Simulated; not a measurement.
# GaAs, 8 atoms: molecular dynamics on a GPU

Wanted: a short trajectory of GaAs in a cell of 8 atoms; the run's time is noted too.

Program: an electronic-structure code early development. Level of theory: run time, molecular dynamics, r2SCAN, PAW. These are calculated values, not measurements.

## 1. Starting point

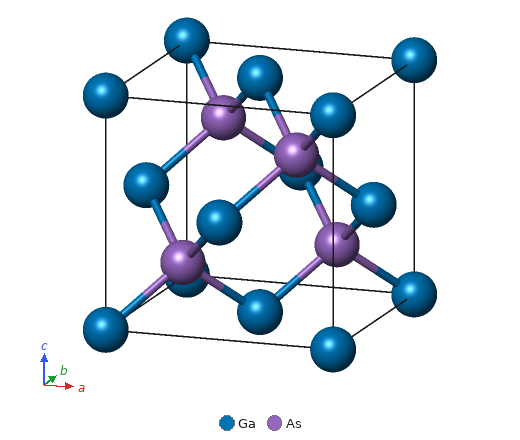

Start, viewed slightly off an axis; gallium blue, arsenic purple. Atoms on the faces are drawn again on the opposite ones.

Coordinates:

```xyz
8
Lattice="5.6530 0.0000 0.0000 0.0000 5.6530 0.0000 0.0000 0.0000 5.6530" Properties=species:S:1:pos:R:3 pbc="T T T"
Ga    0.0000    0.0000    0.0000
Ga    0.0000    2.8265    2.8265
Ga    2.8265    0.0000    2.8265
Ga    2.8265    2.8265    0.0000
As    1.4132    1.4132    1.4132
As    1.4132    4.2397    4.2397
As    4.2397    1.4132    4.2397
As    4.2397    4.2397    1.4132
```

## 2. The run

Input file input.yaml:

```yaml
crystal:
  lattice:
    - [5.653, 0, 0]
    - [0, 5.653, 0]
    - [0, 0, 5.653]
  atoms:
    - { symbol: Ga, position: [0, 0, 0] }
    - { symbol: Ga, position: [0, 0.5, 0.5] }
    - { symbol: Ga, position: [0.5, 0, 0.5] }
    - { symbol: Ga, position: [0.5, 0.5, 0] }
    - { symbol: As, position: [0.25, 0.25, 0.25] }
    - { symbol: As, position: [0.25, 0.75, 0.75] }
    - { symbol: As, position: [0.75, 0.25, 0.75] }
    - { symbol: As, position: [0.75, 0.75, 0.25] }
kpoints:
  mp_grid: { grid: [2, 2, 2] }
hamiltonian:
  xc: r2scan
  pseudopotentials: { kind: paw }
magnetization:
  spin_polarized: false
scf:
  occupations: { method: fixed }
output:
  forces: true
  stress: false
md:
  ensemble: nvt_langevin
  temperature: 600
  timestep: 2.0
  n_steps: 20
  seed: 7
  initial_velocities: maxwell_boltzmann
```

Started as:

```sh
dft run input --backend cuda --devices 1 --threads 11 --events-out ev
```

The file ev holds the program's event stream: a line an event, wall_s in seconds from launch. Shown abridged and rounded, without the events on hardware, phases and memory, routine notices, empty fields, tables of k points and occupations, and bookkeeping fields. Long arrays show their count and first entries.

ev (excerpt; [...] marks lines left out):

```text
{"event":"deck_notice","wall_s":0.009,"data":{"kind":"symmetry_auto_disabled","severity":"warning","detail":"md: disabling space-group detection — thermal motion breaks the input geometry's symmetry, so the full k-mesh is solved, and no spatial operation symmetrises the density"}}
[... left out: 1 deck_notice ...]
{"event":"step_started","wall_s":0.009,"data":{"kind":"md"}}
{"event":"scf_started","wall_s":0.349,"data":{"index":0,"role":"production"}}
[...]
[... left out: 17 density_extrapolation, 17 scf_started, 17 setup, 124 scf_iter, 17 scf_done, 16 md_step ...]
[...]
{"event":"density_extrapolation","wall_s":145.684,"data":{"scheme":"transplant","delta_rho_rms_e_ang3":0.03871,"sad_shift_rms_e_ang3":0.07998,"n_densities":4,"n_orbital_sets":3}}
[... left out: 1 scf_started, 1 setup, 9 scf_iter, 1 scf_done ...]
[...]
{"event":"nscf","wall_s":153.439,"data":{"n_k":8,"n_bands":87,"n_guard_bands":0,"n_alloc":8,"k_batch":1}}
{"event":"scf_started","wall_s":154.961,"data":{"index":21,"role":"production"}}
[... left out: 1 setup, 2 scf_iter ...]
[...]
{"event":"nscf","wall_s":157.979,"data":{"n_k":8,"n_bands":87,"n_guard_bands":0,"n_alloc":8,"k_batch":1}}
[...]
{"event":"device_alloc_peak","wall_s":159.520,"data":{"alloc_peak_gib":[10.462402]}}
{"event":"step_finished","wall_s":159.520,"data":{"kind":"md"}}
```

It took 2.7 min on 1 × NVIDIA GB300 Max-Q with 11 threads of Arm Neoverse V2 (Grace), shared host; peak host memory 2.1 GiB. Peak allocation on the GPU: 10 GiB.

## 3. Derived from the events

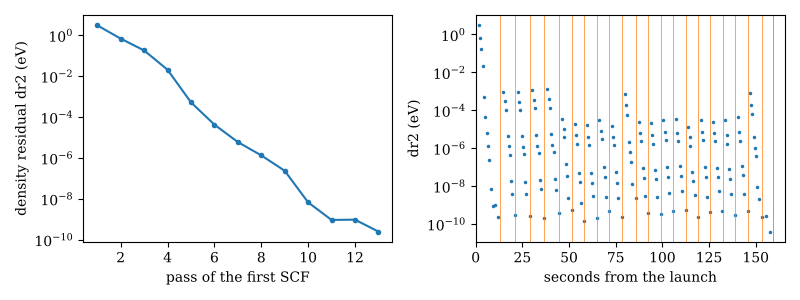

Density residual in the first SCF (left) and of all passes against time (right; orange lines mark finished steps).

Time by stage:

```tsv
stage	seconds	share (%)
start-up	0.35	0
first SCF	11	7
all after it	150	93
```

The trajectory:

```tsv
time (fs)	T (K)	potential (meV/atom)	SCF passes
0.0	525	0.0	13
2.0	435	0.4	9
4.0	481	1.5	9
6.0	567	3.6	9
8.0	579	6.7	9
10.0	546	10.7	7
12.0	516	15.5	7
14.0	466	21.0	7
16.0	449	27.1	7
18.0	372	33.4	7
20.0	342	39.7	8
22.0	294	46.0	7
24.0	270	52.1	7
26.0	239	57.4	7
28.0	216	62.1	7
30.0	151	66.0	7
32.0	145	69.0	7
34.0	180	71.1	7
36.0	208	72.0	7
38.0	265	72.3	7
40.0	273	71.3	9
```

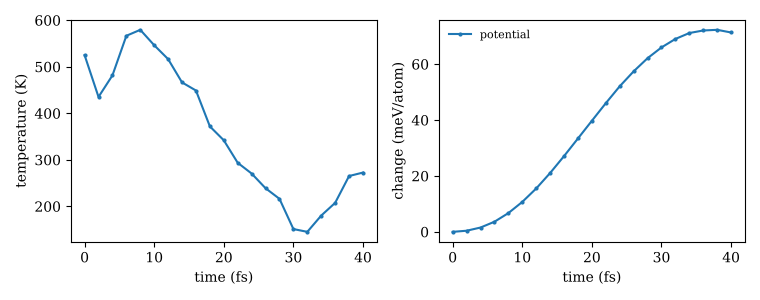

Temperature and energies against time.

## 4. Results

| quantity | value |
| --- | --- |
| time per pass of the first SCF | 0.88 s |
| free energy | -53145.5225 eV (-6643.1903 eV/atom) |
| electrons solved for | 144 |
| SCF passes in all | 166 |
| largest force | 1.965 eV/Å |
| steps | 20 of 2.00 fs |
| temperature, first and last | 525, 273 K |
| time a step (median) | 6.7 s |
| wall time | 2.7 min (1 × NVIDIA GB300 Max-Q with 11 threads of Arm Neoverse V2 (Grace), shared host) |

What this shows: The largest share of the engine's clock (93 %) was the work after the first SCF. At 6.7 s a step, one picosecond costs about 56 min on this hardware. 40 fs are too few for averages. The k sampling stands for a supercell only 11 Å thick at its thinnest, so the values belong to these settings.
